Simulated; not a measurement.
## Nudged elastic band, with input and output: AlSi36H17Cl3 (part 1 of 4)

AlSi36H17Cl3 (slab, 57 atoms in the cell), computed with DFT PBE, scalar-relativistic, plane waves, PAW, PAW set soft_1, spin-polarised.

The input holds or restrains some coordinates. It belongs to a series of runs on one base structure; here: band between the two ends.

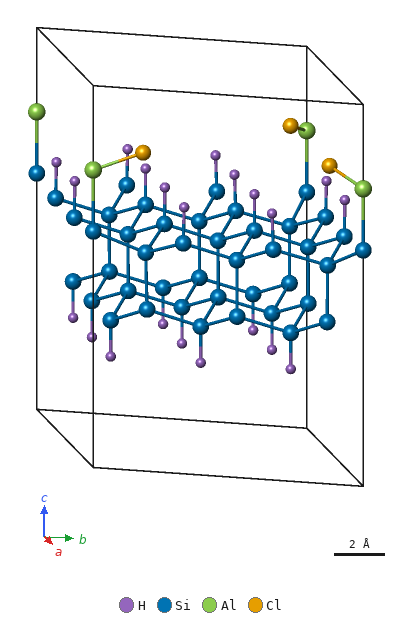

The starting structure (ball-and-stick view of the cell of the calculation, with the vacuum cut short, seen slightly off an axis). An atom can appear more than once, as a periodic image.

### Key numbers

| quantity | value |
| --- | --- |
| outcome | converged under the restraints of the input |
| highest image above the start | 0.054 eV |
| highest image above the end | 0.091 eV |
| electrons treated | 185 |
| hardware | 4 threads of Arm Neoverse V2, 24 GiB of memory available, shared host |
| wall time | 4.3 min (CPU time 12 min) |
| peak memory | 5.6 GiB |

The program warns: spin is on but no starting moments are given. The k-point mesh may be coarse for a cell of this size, so the results may not be converged. Whether the highest image is a saddle point, and of what order, was not checked.

### The input
```yaml
crystal:
  lattice:
    - [11.518769, 0.0, 0.0]
    - [5.759385, 9.975547, 0.0]
    - [0.0, 0.0, 19.868765]
  atoms:
    - { symbol: H, position: [0.1111111, 0.1111111, 0.0503303] }
    - { symbol: H, position: [0.4444444, 0.1111111, 0.0503303] }
    - { symbol: H, position: [0.7777778, 0.1111111, 0.0503303] }
    - { symbol: H, position: [0.1111111, 0.4444444, 0.0503303] }
    - { symbol: H, position: [0.4444444, 0.4444444, 0.0503303] }
    - { symbol: H, position: [0.7777778, 0.4444444, 0.0503303] }
    - { symbol: H, position: [0.1111111, 0.7777778, 0.0503303] }
    - { symbol: H, position: [0.4444444, 0.7777778, 0.0503303] }
    - { symbol: H, position: [0.7777778, 0.7777778, 0.0503303] }
    - { symbol: Si, position: [0.1111111, 0.1111111, 0.1258256] }
    - { symbol: Si, position: [0.4444444, 0.1111111, 0.1258256] }
    - { symbol: Si, position: [0.7777778, 0.1111111, 0.1258256] }
    - { symbol: Si, position: [0.1111111, 0.4444444, 0.1258256] }
    - { symbol: Si, position: [0.4444444, 0.4444444, 0.1258256] }
    - { symbol: Si, position: [0.7777778, 0.4444444, 0.1258256] }
    - { symbol: Si, position: [0.1111111, 0.7777778, 0.1258256] }
    - { symbol: Si, position: [0.4444444, 0.7777778, 0.1258256] }
    - { symbol: Si, position: [0.7777778, 0.7777778, 0.1258256] }
    - { symbol: Si, position: [-0.11212502, 0.22257251, 0.16602279] }
    - { symbol: Si, position: [0.22120872, 0.22275938, 0.16437907] }
    - { symbol: Si, position: [0.55458204, 0.22272998, 0.16439713] }
    - { symbol: Si, position: [-0.11240244, 0.55621852, 0.16416416] }
    - { symbol: Si, position: [0.22121632, 0.55606605, 0.1643696] }
    - { symbol: Si, position: [0.55462728, 0.5562078, 0.16427125] }
    - { symbol: Si, position: [-0.11212799, 0.88959215, 0.16600299] }
    - { symbol: Si, position: [0.22087731, 0.88958519, 0.16599656] }
    - { symbol: Si, position: [0.55462566, 0.8892117, 0.16427476] }
    - { symbol: Si, position: [-0.10655801, 0.21626631, 0.28456227] }
    - { symbol: Si, position: [0.22380022, 0.22115942, 0.28217663] }
    - { symbol: Si, position: [0.55794763, 0.22094599, 0.2821912] }
    - { symbol: Si, position: [-0.10917033, 0.55448023, 0.28184643] }
    - { symbol: Si, position: [0.22382511, 0.55482073, 0.28215816] }
    - { symbol: Si, position: [0.55707767, 0.55460713, 0.28198256] }
    - { symbol: Si, position: [-0.10652813, 0.89006306, 0.28452817] }
    - { symbol: Si, position: [0.21897971, 0.89039206, 0.28450167] }
    - { symbol: Si, position: [0.55707855, 0.88815051, 0.28198983] }
    - { symbol: Si, position: [-0.0006757, 0.00026943, 0.33300466] }
    - { symbol: Si, position: [0.33298902, -0.00013379, 0.3215898] }
    - { symbol: Si, position: [0.66714805, -0.00046626, 0.32156585] }
    - { symbol: Si, position: [-0.00028009, 0.33332174, 0.32148515] }
    - { symbol: Si, position: [0.33363349, 0.33311788, 0.32097525] }
    - { symbol: Si, position: [0.6671179, 0.33325463, 0.32157662] }
    - { symbol: Si, position: [-0.00025069, 0.66680233, 0.32145864] }
    - { symbol: Si, position: [0.33300488, 0.66698902, 0.32158039] }
    - { symbol: Si, position: [0.66678426, 0.66655895, 0.32091416] }
    - { symbol: H, position: [0.3354169, 0.00267975, 0.39688418] }
    - { symbol: H, position: [0.66183537, 0.002347, 0.39686804] }
    - { symbol: H, position: [0.00237369, 0.33604249, 0.39678641] }
    - { symbol: H, position: [0.33342177, 0.33326024, 0.39648148] }
    - { symbol: H, position: [0.66175454, 0.33584885, 0.39687933] }
    - { symbol: H, position: [0.00244459, 0.66144709, 0.39675367] }
    - { symbol: H, position: [0.3354439, 0.66178832, 0.39687416] }
    - { symbol: H, position: [0.6667018, 0.66663392, 0.39639914] }
    - { symbol: Al, position: [0.99984042, -0.00021628, 0.46098163] }
    - { symbol: Cl, position: [0.89650907, -0.10326895, 0.4923337] }
    - { symbol: Cl, position: [1.20641918, -0.10313514, 0.49203517] }
    - { symbol: Cl, position: [0.89704286, 0.20603121, 0.49249318] }
magnetization:
  spin_polarized: true
basis:
  ecutwfc: 420.0
kpoints:
  mp_grid: { grid: [1, 1, 1] }
hamiltonian:
  xc: pbe
  pseudopotentials: { kind: paw, paw: { folder: soft_1 } }
scf:
  occupations: { method: gaussian, width: 0.02 }
  lower_state_search: "off"
neb:
  images: 5
  f_tol: 0.05
  initial_path: idpp
  max_iterations: 23
  constraints:
    - { sites: [0, 1, 2, 3, 4, 5, 6, 7, 8, 9, 10, 11, 12, 13, 14, 15, 16, 17] }
  final_atoms:
    - { symbol: H, position: [0.11111111, 0.11111111, 0.05033025] }
    - { symbol: H, position: [0.44444446, 0.11111111, 0.05033025] }
    - { symbol: H, position: [0.77777781, 0.11111111, 0.05033025] }
    - { symbol: H, position: [0.11111111, 0.44444444, 0.05033025] }
    - { symbol: H, position: [0.44444445, 0.44444444, 0.05033025] }
    - { symbol: H, position: [0.7777778, 0.44444444, 0.05033025] }
    - { symbol: H, position: [0.1111111, 0.77777778, 0.05033025] }
    - { symbol: H, position: [0.44444445, 0.77777778, 0.05033025] }
    - { symbol: H, position: [0.77777779, 0.77777778, 0.05033025] }
    - { symbol: Si, position: [0.11111111, 0.11111111, 0.12582564] }
    - { symbol: Si, position: [0.44444446, 0.11111111, 0.12582564] }
    - { symbol: Si, position: [0.77777781, 0.11111111, 0.12582564] }
    - { symbol: Si, position: [0.11111111, 0.44444444, 0.12582564] }
    - { symbol: Si, position: [0.44444445, 0.44444444, 0.12582564] }
    - { symbol: Si, position: [0.7777778, 0.44444444, 0.12582564] }
    - { symbol: Si, position: [0.1111111, 0.77777778, 0.12582564] }
    - { symbol: Si, position: [0.44444445, 0.77777778, 0.12582564] }
    - { symbol: Si, position: [0.77777779, 0.77777778, 0.12582564] }
    - { symbol: Si, position: [-0.11055022, 0.22091156, 0.1658861] }
    - { symbol: Si, position: [0.2226351, 0.22118473, 0.16483677] }
    - { symbol: Si, position: [0.5560452, 0.22117835, 0.16485914] }
    - { symbol: Si, position: [-0.11092466, 0.55462581, 0.16399488] }
    - { symbol: Si, position: [0.22259038, 0.55466252, 0.16486909] }
    - { symbol: Si, position: [0.55610866, 0.55465573, 0.16399566] }
    - { symbol: Si, position: [-0.11051183, 0.88784704, 0.16577995] }
    - { symbol: Si, position: [0.22251947, 0.8878584, 0.16581768] }
    - { symbol: Si, position: [0.556158, 0.88756605, 0.1639241] }
    - { symbol: Si, position: [-0.10945496, 0.21912586, 0.28432739] }
    - { symbol: Si, position: [0.22133531, 0.22363089, 0.28296904] }
    - { symbol: Si, position: [0.55524149, 0.22362759, 0.28301057] }
    - { symbol: Si, position: [-0.11171579, 0.55700127, 0.28148358] }
    - { symbol: Si, position: [0.22101778, 0.55804706, 0.28301444] }
    - { symbol: Si, position: [0.55475583, 0.55711322, 0.28147562] }
    - { symbol: Si, position: [-0.10977567, 0.89329788, 0.28415306] }
    - { symbol: Si, position: [0.21667018, 0.89331323, 0.28421295] }
    - { symbol: Si, position: [0.55470453, 0.89070688, 0.2813915] }
    - { symbol: Si, position: [0.00030123, -0.00080498, 0.33235313] }
    - { symbol: Si, position: [0.33387455, -0.00108036, 0.32156867] }
    - { symbol: Si, position: [0.66718461, -0.0011437, 0.32153785] }
    - { symbol: Si, position: [-0.00076263, 0.33339177, 0.3217321] }
    - { symbol: Si, position: [0.33318957, 0.33354847, 0.32175762] }
    - { symbol: Si, position: [0.66721773, 0.33352373, 0.32171812] }
    - { symbol: Si, position: [-0.00126388, 0.66729171, 0.32157463] }
    - { symbol: Si, position: [0.33371047, 0.66732616, 0.32164789] }
    - { symbol: Si, position: [0.66658969, 0.66669775, 0.32027838] }
    - { symbol: H, position: [0.33873701, -0.001513, 0.39683958] }
    - { symbol: H, position: [0.66281632, -0.00154661, 0.39682003] }
    - { symbol: H, position: [-0.00104233, 0.33786849, 0.3970137] }
    - { symbol: H, position: [0.33328904, 0.33336892, 0.39723159] }
    - { symbol: H, position: [0.66292178, 0.33817824, 0.3969888] }
    - { symbol: H, position: [-0.00156552, 0.66281367, 0.39684593] }
    - { symbol: H, position: [0.33832952, 0.66298189, 0.39693559] }
    - { symbol: H, position: [0.66661831, 0.66657748, 0.39579734] }
    - { symbol: Al, position: [1.00010992, -0.00048173, 0.45931091] }
    - { symbol: Cl, position: [1.1019391, -0.20736878, 0.4899184] }
    - { symbol: Cl, position: [1.10470387, 0.10166848, 0.49015745] }
    - { symbol: Cl, position: [0.79325392, 0.10459697, 0.4900786] }
  order_check: false
```

Command:
```bash
dft run input.yaml --threads 4 --pin off --max-ram 10240MiB --backend cpu --events-out ev --progress --plain --runs-dir out
```

### The program's output
```
Warning: neb: disabling space-group detection — the band's intermediate images generally break the endpoint symmetry, so no spatial operation reduces the k-mesh or symmetrises the density, except that a semilocal band can use its path's symmetry ahead of convergence; time reversal is kept, so that k and −k are solved as one point where they differ and the mesh holds both, and exact exchange and, on two spinor components, a DFT+U term hold to it where the run has them: on two components no moment then forms, and a state that bears one, which a typed moment (crystal.atoms[].spin; refused beside efield: under a hybrid functional) reaches, can lie lower, under hf by electronvolts; crystal.symmetry.detect: false (a key that needs symmetry detection or time reversal refuses this as the deck is read) with time_reversal: false beside it drops time reversal too
Engine: dft, aarch64-unknown-linux-gnu
Pseudopotentials: kind: paw
Pseudopotential: H, paw, valence charge 1, recommended cutoff 420 eV (normal), [file]
Pseudopotential: Si, paw, valence charge 4, recommended cutoff 420 eV (normal), [file]
Pseudopotential: Al, paw, valence charge 3, recommended cutoff 420 eV (normal), [file]
Pseudopotential: Cl, paw, valence charge 7, recommended cutoff 420 eV (normal), [file]
Functional definition: PBE
  parameter kappa = 0.804
  parameter beta = 0.06672455060314922
  exchange = pbe_x(kappa = kappa, mu = beta*pi^2/3)
  correlation = pbe_c(beta = beta)
parallel-image band execution: 3 concurrent image workers
NEB image 0
Crystal: 57 atoms, lattice volume = 2283.041 Å³
Basis set: ecut = 420 eV, 44617 PW (Γ), exchange–correlation on 160×160×270 points (8 copies of the dense FFT grid, shifted against one another)
Bands: 150, of which v1, the nominal top of the filled ones, is band 93 counted from 1 (92 counted from 0)
Symmetry: 1 space group operations
k-points: 1
Non-local potential: H, projectors of the file, l = 0: 2, l = 1: 1
Non-local potential: Si, projectors of the file, l = 0: 2, l = 1: 2, l = 2: 1
Non-local potential: Al, projectors of the file, l = 0: 2, l = 1: 2, l = 2: 1
Non-local potential: Cl, projectors of the file, l = 0: 2, l = 1: 2, l = 2: 1
PAW form: soft (Blöchl's): semilocal exchange-correlation on the pseudo side does not see the compensation charge
PAW one-centre angular grid: H, 110 points (default); XC on 64 Gauss nodes
PAW one-centre angular grid: Si, 110 points (default); XC on 64 Gauss nodes
PAW one-centre angular grid: Al, 110 points (default); XC on 64 Gauss nodes
PAW one-centre angular grid: Cl, 110 points (default); XC on 64 Gauss nodes
Initial density: superposition of atomic densities (neutral atoms: chi_scale 0, normalization atom)
Initial wavefunctions: pseudopotential atomic-orbital guess
Functional: x = pbe(κ = 0.804, μ = 0.2195149727645171), c = pbe(β = 0.06672455060314922)
SCF iter   1: F=—  HF=-26941.902475 eV  |F-HF|=—  |Δ(HF+E_count)|=         —  Δρ=1.92e-2 (↑1.92e-2 ↓1.92e-2)  dr2=3.12e1  dr2_m=0.00e0  M=0.000 μB ∫|m|=0.000 μB  β_m=0.30  ethr=3.10e-3  ⟨swp⟩=8.0  Hψ=840  notcnv=0  defer=20
preconditioner: auto → Resta (q_TF=auto, 1.795 Å⁻¹)  ε∞=2.5  [insulator: Δε(μ)=1.740 eV  Ē_g=8.630 eV  σ=0.020 eV  W_gap=0.50  n_scr=244 (ndim 8)  ℏωp=10.4 eV  f_vac=0.480  D(μ)=56.42/eV (n_scr^D=372)  ε∞_Penn≈2.5  vacuum switching on, ρ_ref=5.4e-3 e/Å³]
spin=Collinear: Resta preconditioning applied to the charge; magnetization (m = ρ↑ − ρ↓) channel mixes plain (no charge-response kernel on spin).
SCF iter   2: F=—  HF=-26937.054905 eV  |F-HF|=—  |Δ(HF+E_count)|=    4.85e0  Δρ=1.32e-2 (↑1.32e-2 ↓1.32e-2)  dr2=1.50e1  dr2_m=0.00e0  M=0.000 μB ∫|m|=0.000 μB  β_m=0.63  ethr=3.10e-3  ⟨swp⟩=3.0  Hψ=263  notcnv=0  defer=41
SCF iter   3: F=—  HF=-26932.944329 eV  |F-HF|=—  |Δ(HF+E_count)|=    4.11e0  Δρ=1.32e-3 (↑1.32e-3 ↓1.32e-3)  dr2=8.92e-1  dr2_m=0.00e0  M=0.000 μB ∫|m|=0.000 μB  β_m=0.58  ethr=3.10e-3  ⟨swp⟩=3.0  Hψ=293  notcnv=0  defer=41
SCF iter   4: F=—  HF=-26932.893401 eV  |F-HF|=—  |Δ(HF+E_count)|=   5.09e-2  Δρ=7.85e-4 (↑7.85e-4 ↓7.85e-4)  dr2=2.65e-1  dr2_m=0.00e0  M=0.000 μB ∫|m|=0.000 μB  β_m=0.54  ethr=4.82e-4  ⟨swp⟩=3.0  Hψ=187  notcnv=0  defer=50
SCF iter   5: F=—  HF=-26932.883164 eV  |F-HF|=—  |Δ(HF+E_count)|=   1.02e-2  Δρ=3.73e-4 (↑3.73e-4 ↓3.73e-4)  dr2=1.89e-2  dr2_m=0.00e0  M=0.000 μB ∫|m|=0.000 μB  β_m=0.61  ethr=1.43e-4  ⟨swp⟩=3.0  Hψ=151  notcnv=0  defer=50
SCF iter   6: F=—  HF=-26932.892012 eV  |F-HF|=—  |Δ(HF+E_count)|=   8.85e-3  Δρ=1.35e-4 (↑1.35e-4 ↓1.35e-4)  dr2=2.41e-3  dr2_m=0.00e0  M=0.000 μB ∫|m|=0.000 μB  β_m=0.66  ethr=1.02e-5  ⟨swp⟩=2.0  Hψ=168  notcnv=0  defer=50
SCF iter   7: F=—  HF=-26932.893993 eV  |F-HF|=—  |Δ(HF+E_count)|=   1.98e-3  Δρ=3.10e-5 (↑3.10e-5 ↓3.10e-5)  dr2=1.27e-4  dr2_m=0.00e0  M=0.000 μB ∫|m|=0.000 μB  β_m=0.69  ethr=1.30e-6  ⟨swp⟩=2.0  Hψ=191  notcnv=0  defer=50
SCF iter   8: F=—  HF=-26932.894116 eV  |F-HF|=—  |Δ(HF+E_count)|=   1.23e-4  Δρ=1.00e-5 (↑1.00e-5 ↓1.00e-5)  dr2=1.12e-5  dr2_m=0.00e0  M=0.000 μB ∫|m|=0.000 μB  β_m=0.74  ethr=6.84e-8  ⟨swp⟩=2.0  Hψ=193  notcnv=0  defer=50
SCF iter   9: F=—  HF=-26932.894973 eV  |F-HF|=—  |Δ(HF+E_count)|=   8.57e-4  Δρ=3.02e-6 (↑3.02e-6 ↓3.02e-6)  dr2=3.36e-6  dr2_m=0.00e0  M=0.000 μB ∫|m|=0.000 μB  β_m=0.68  ethr=6.05e-9  ⟨swp⟩=2.0  Hψ=240  notcnv=0  defer=50
SCF iter  10: F=—  HF=-26932.894973 eV  |F-HF|=—  |Δ(HF+E_count)|=   2.06e-7  Δρ=1.09e-6 (↑1.09e-6 ↓1.09e-6)  dr2=2.10e-7  dr2_m=0.00e0  M=0.000 μB ∫|m|=0.000 μB  β_m=0.69  ethr=1.81e-9  ⟨swp⟩=2.0  Hψ=162  notcnv=0  defer=50
SCF iter  11: F=-26932.894974 eV  HF=-26932.894974 eV  |F-HF|=2.01e-8  |Δ(HF+E_count)|=   1.21e-7  Δρ=3.55e-7 (↑3.55e-7 ↓3.55e-7)  dr2=1.39e-8  dr2_m=0.00e0  M=0.000 μB ∫|m|=0.000 μB  ethr=5.41e-11  ⟨swp⟩=4.0  Hψ=411  notcnv=0
SCF 1 converged in 11 iterations: F = -26932.894974 eV  dr2 = 1.39e-8
  greatest PAW one-centre occupation: 0.903 electrons in one spin orbital (limit 2), on the Cl atom at site 55 (counted from 0), in its partial waves of l = 0
NSCF: frozen V_eff on 1 k-points
NEB image 6
```
